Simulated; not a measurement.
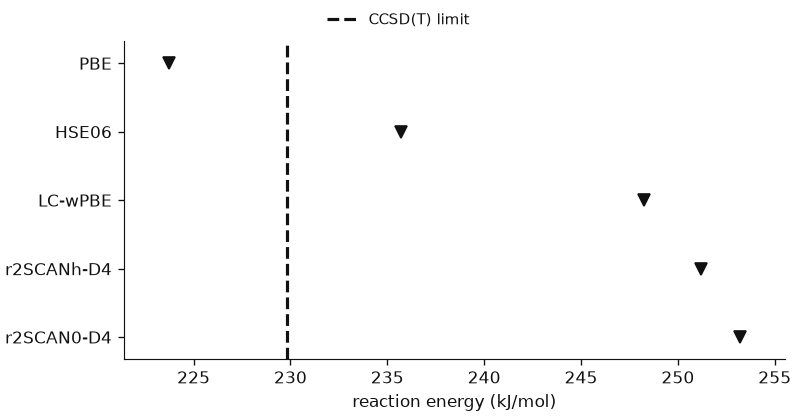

Electronic reaction energy of CH₇ClGeSi (C[SiH](Cl)[GeH3]) → CH₆Ge ([CH3][GeH3]) + SiHCl ([SiH]Cl) [singlet] (SMILES in brackets) at several levels (functionals in def2-TZVPP unless a basis is named), isolated molecules at PBE0-D4 triple-zeta geometries, minima by their frequencies, no zero-point or thermal terms. The line is frozen-core CCSD(T) at the basis limit (MP2 extrapolated from triple and quadruple zeta, plus CCSD(T) less MP2 in a smaller set). No dispersion term is added to PBE, HSE06 and LC-wPBE. The limit lies 8.5 kJ/mol from CCSD(T)/def2-TZVPP, so the line itself is uncertain by a part of that.

Q: What do zero-point energy and temperature add?

A: Zero-point change −9.4 kJ/mol; at 298.15 K and 1 bar the CCSD(T) limit plus thermal terms gives an enthalpy of reaction of 221.8 and a free energy of 177.9 kJ/mol (harmonic PBE0-D4 modes, ideal gas).

Q: What range do the values span, the line included?

A: From 223.7 kJ/mol (PBE) to 253.2 kJ/mol (r2SCAN0-D4).

Caveats: no scalar relativity up to krypton; outer-core shells are correlated without core-valence functions, which makes the correlated values less sure.
